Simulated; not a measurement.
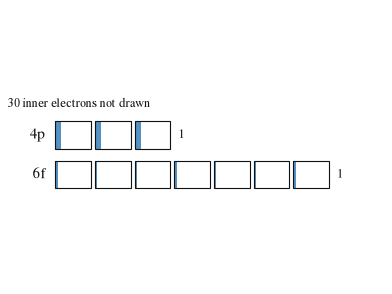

Fig. 1: The outer shells as the input fills them: a box for each of the 2l + 1 orbitals, shaded by the share of the shell that is filled, with the electron count at the right.

**Atomic calculation, with input and output: Ge**

System: Ge, configuration [Ar] 3d10 4s2 4p1 6f1.
Method: non-relativistic Kohn-Sham, TPSS, spin-polarised, spherical densities, point nucleus (a radial solver).

## The input
```
Z 32
configuration [Ar] 3d10 4s2 4p1 6f1
relativity non-relativistic
functional tpss,tpss
spin polarised
nucleus point
```

Energies in input and log are in hartree, lengths in bohr.

Hardware: 1 CPU thread, shared host.

## Output
```
1s      1   1.0000        -397.97043933
2s      1   1.0000         -49.56781583
2p      1   3.0000         -44.10175553
3s      1   1.0000          -6.34580012
3p      1   3.0000          -4.53266591
3d      1   5.0000          -1.40752760
4s      1   1.0000          -0.70562053
4p      1   1.0000          -0.39894599
6f      1   1.0000          -0.01129535
1s      2   1.0000        -397.96905224
2s      2   1.0000         -49.56772179
2p      2   3.0000         -44.10085776
3s      2   1.0000          -6.34422303
3p      2   3.0000          -4.53076746
3d      2   5.0000          -1.40363404
4s      2   1.0000          -0.66168336
4p      2   0.0000          -0.58397320
6f      2   0.0000          -0.01454180
Etot -2076.6591299881925
Ekin 2075.331693787995
Encl -4959.947230167542
Eh 886.6567290556864
Exc -78.70032266433165
err 5.127298820035795e-05
it 170
```

## Outcome

| quantity | value |
| --- | --- |
| outcome | not converged |
| total energy | −2076.6591 hartree |
| kinetic energy | 2075.3317 hartree |
| electron–nucleus energy | −4959.9472 hartree |
| Hartree energy | 886.656729 hartree |
| exchange–correlation energy | −78.700323 hartree |
| SCF iterations | 170 |
| wall time | 3.2 s |

## Diagnosis

The run did not meet its convergence test in 170 iterations, so its last values are not results. This is an excited configuration.
